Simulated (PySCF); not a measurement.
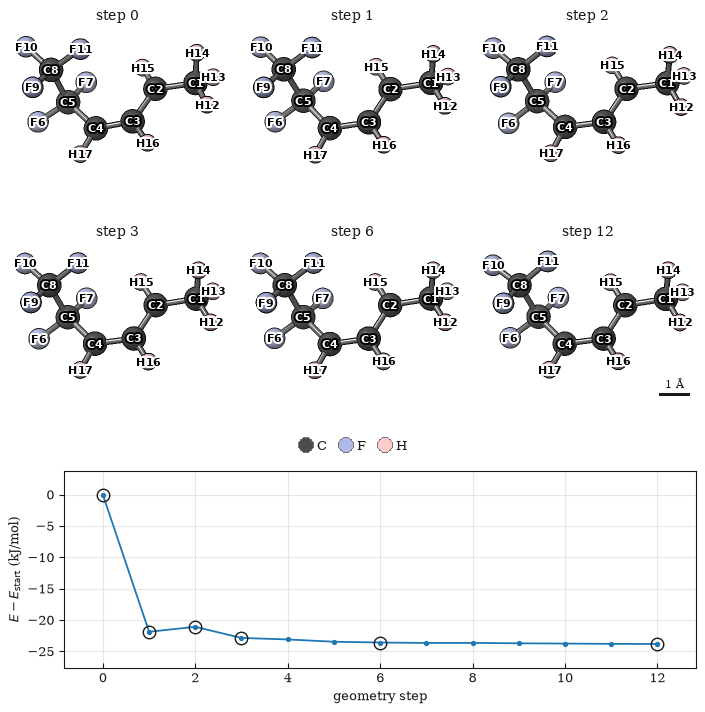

Frames of a relaxation of C$_{6}$H$_{6}$F$_{5}$ (charge +1), marked on the history of the run. A ball-and-stick model, seen at a tilt.

The start comes from GFN2-xTB. Its atoms were then displaced at random by about 0.01 Å.

These are results of PySCF 2.14.0, density-fitted response routines, PBE0-D3(BJ)/def2-SVP geometry optimisation, gas phase, not measurements. 

What happens along the run?

Answer. After 12 geometry steps the energy has fallen by 23.8 kJ/mol. The largest moves after the best rigid fit, 0.18 Å, are those of F11, H12 and H15. By element the largest moves are H 0.18 Å, F 0.18 Å, C 0.07 Å. Near-neighbour distances that change, for instance: C3–C4 1.309 → 1.368 Å, C5–C8 1.600 → 1.560 Å, C8–F9 1.349 → 1.323 Å, C1–H12 1.072 → 1.096 Å. Bond angles that change, for instance: H12–C1–H13 115.5° → 111.4°, C4–C5–F6 112.8° → 108.7°, C2–C3–C4 127.2° → 123.4°. From step 0 to 1: F9 moves most (0.17 Å), energy −21.9 kJ/mol. From step 1 to 2: F7 moves most (0.15 Å), energy +0.79 kJ/mol. From step 2 to 3: F10 moves most (0.06 Å), energy −1.78 kJ/mol. From step 3 to 6: F7 moves most (0.04 Å), energy −0.73 kJ/mol. From step 6 to 12: F10 moves most (0.11 Å), energy −0.23 kJ/mol.

```
step  E − E(0), kJ/mol
   0              0.00
   1            -21.88
   2            -21.08
   3            -22.86
   4            -23.10
   5            -23.47
   6            -23.59
   7            -23.66
   8            -23.65
   9            -23.71
  10            -23.76
  11            -23.81
  12            -23.82
```

The PBE0-D3(BJ)/def2-SVP geometry optimisation behind this (17 atoms in its input) took 1.9 min on 2 threads of Intel Xeon Platinum 8488C, with a peak memory of 1 GiB. The host was shared with other jobs, which can slow a run.
